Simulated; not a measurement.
## Energy and gradient calculation of C3H2F4

The run: energy and gradient calculation of C3H2F4. Method and program: revPBE0/def2-TZVPP, RKS, dispersion D4, sfX2C.

The atoms were displaced at random from an optimised geometry. Figures and captions count atoms from 1; the log counts them from 0 in places.

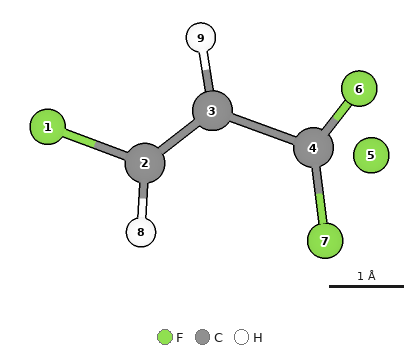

**Figure 1.** The structure as given in the input (ball-and-stick view, seen at a tilt; atoms are numbered from 1 in the order of the input). Sticks are drawn by distance; a stretched bond gets none, so the picture shows separate pieces.

Input file:
```yaml
crystal:
  periodic: [false, false, false]
  atoms:
    - {symbol: F, position_ang: [0.547070, -2.060837, 1.472780]}
    - {symbol: C, position_ang: [0.526079, -1.094630, 0.413741]}
    - {symbol: C, position_ang: [-0.178921, -0.128188, 0.542343]}
    - {symbol: C, position_ang: [-0.162564, 0.897127, -0.541853]}
    - {symbol: F, position_ang: [-1.586779, 1.013208, -1.188401]}
    - {symbol: F, position_ang: [0.040839, 1.993543, -0.077130]}
    - {symbol: F, position_ang: [0.606640, 0.670938, -1.656284]}
    - {symbol: H, position_ang: [1.180833, -1.389945, -0.322889]}
    - {symbol: H, position_ang: [-0.834051, -0.001311, 1.425881]}
basis:
  gaussian:
    orbitals: def2-TZVPP.json
hamiltonian:
  xc: {name: revPBE0}
  dispersion: d4
  pseudopotentials:
    relativity: scalar
output:
  forces: true
  orbitals: {seedname: orbitals}
```

Run on 1 thread of Arm Neoverse V1, 112 GiB of memory available, shared host.

Command:
```bash
dft run input.yaml --threads 1 --pin off --max-ram 3480MiB --events-out events.jsonl --progress --plain --runs-dir runs
```

Output:
```
Functional definition: revPBE0
  name "revPBE0"
  parameter a = 0.25
  parameter kappa = 1.245
  parameter beta = 0.06672455060314922
  exchange = (1 - a)*pbe_x(kappa = kappa, mu = beta*pi^2/3) + a*exact_x
  correlation = pbe_c(beta = beta)
1282 factors; their error is unknown
mean field evaluation 1: about -14012.8101 eV, gradient 5.6e1 eV
mean field evaluation 2: about -14010.9890 eV, gradient 6.7e1 eV
mean field evaluation 4: about -14018.0644 eV, gradient 3.2e0 eV
mean field evaluation 8: about -14018.0824 eV, gradient 7.5e-2 eV
mean field evaluation 16: about -14018.1262 eV, gradient 1.4e-4 eV
mean field -14018.12619885 eV, -515.1566359806 hartree, gradient 2.3e-5 eV, S^2 0.000000; 0 other end points of the search recorded, 0 dependent functions left out
the calculation of the forces begins
reference -14018.12622414 eV, -515.1566369099 hartree; 28, 28 occupied and 217, 217 virtual orbitals, 1282 factors
Total energy: -14018.50915121 eV, -515.1707092204 hartree
Relativity: scalar
Atom 0 at     0.547070    -2.060837     1.472780 Å, force     0.057972     1.485500    -1.853284 eV/Å
Atom 1 at     0.526079    -1.094630     0.413741 Å, force     4.432787    -9.270146     3.001317 eV/Å
Atom 2 at    -0.178921    -0.128188     0.542343 Å, force    -5.830910     7.046028     0.296436 eV/Å
Atom 3 at    -0.162564     0.897127    -0.541853 Å, force    -4.183492    -4.280734    -4.133499 eV/Å
Atom 4 at    -1.586779     1.013208    -1.188401 Å, force     2.925416    -0.593558     1.592985 eV/Å
Atom 5 at     0.040839     1.993543    -0.077130 Å, force     1.392228     5.960046     1.868478 eV/Å
Atom 6 at     0.606640     0.670938    -1.656284 Å, force    -0.517277    -0.125312     1.683237 eV/Å
Atom 7 at     1.180833    -1.389945    -0.322889 Å, force     1.260085    -0.497446    -1.613766 eV/Å
Atom 8 at    -0.834051    -0.001311     1.425881 Å, force     0.463190     0.275621    -0.841905 eV/Å
Dipole moment:     0.289942    -0.002448     0.227406 e Å
```

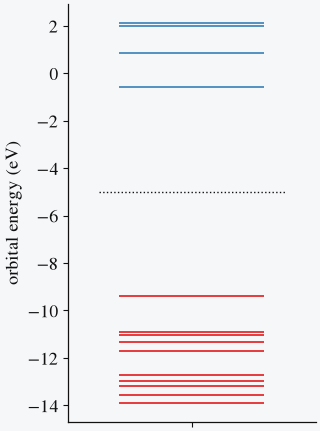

**Figure 2.** Orbital energies near the frontier; the dotted line parts filled from empty levels, and levels within 0.02 eV of each other stand side by side. Highest filled −9.41 eV, lowest empty −0.59 eV, 8.82 eV apart.

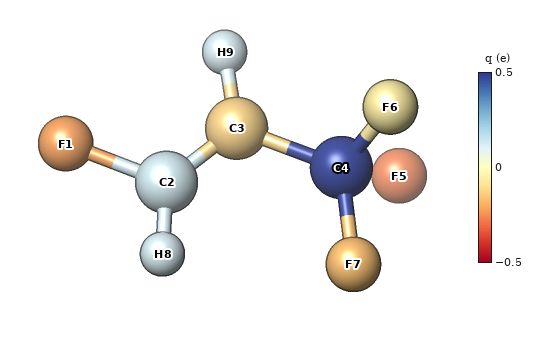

**Figure 3.** Mulliken charges, as the colour of each atom (ball-and-stick view, seen at a tilt; atoms are numbered from 1 in the order of the input). By element: F −0.28 to −0.05, C −0.12 to +0.47 and H +0.11 to +0.12 e.

Key numbers:

```csv
quantity,value
outcome,converged
total energy,−515.170709 hartree
SCF energy,−515.156637 hartree
dispersion energy,−0.014072 hartree
basis functions,245
largest force,10.705 eV/Å
SCF solution under orbital rotations,stable
HOMO,−9.41 eV
LUMO,−0.59 eV
dipole moment,1.77 D
wall time,21 s
peak memory,0.61 GiB
```
